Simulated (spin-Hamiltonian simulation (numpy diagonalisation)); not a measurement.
# Magnetometry of isolated spins: Eu²⁺

Computed from a spin Hamiltonian for Eu²⁺ in a powder, as isolated centres without exchange between them. Spin S = 7/2; g = 1.9928; D = −1130 MHz; E = −13.2 MHz. χ is taken as moment over field at 1 T.

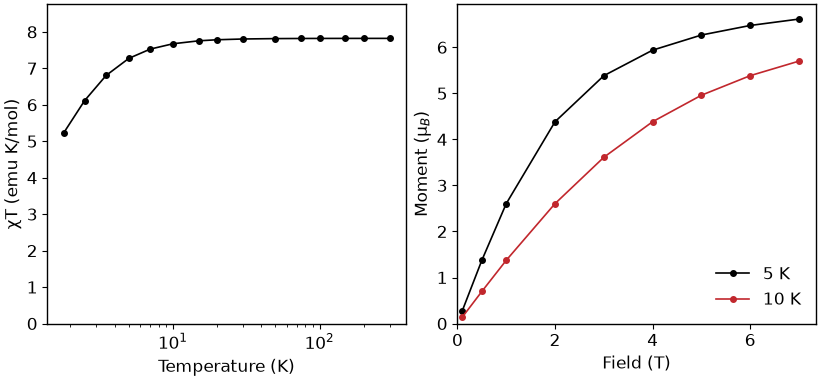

At 300 K χT is 7.821 emu K/mol, an effective moment of 7.91 μ_B. Free spins with S = 7/2 and these g values give the same: N_A μ_B² g² S(S + 1)/3k_B = 7.821. On cooling to 1.8 K it falls by 33 %. The field of 1 T used here begins to saturate the spins at such temperatures, which accounts for it. At 5 K and 7 T the moment is 6.61 μ_B, short of g S = 6.97 μ_B, as the temperature still disorders the spins.
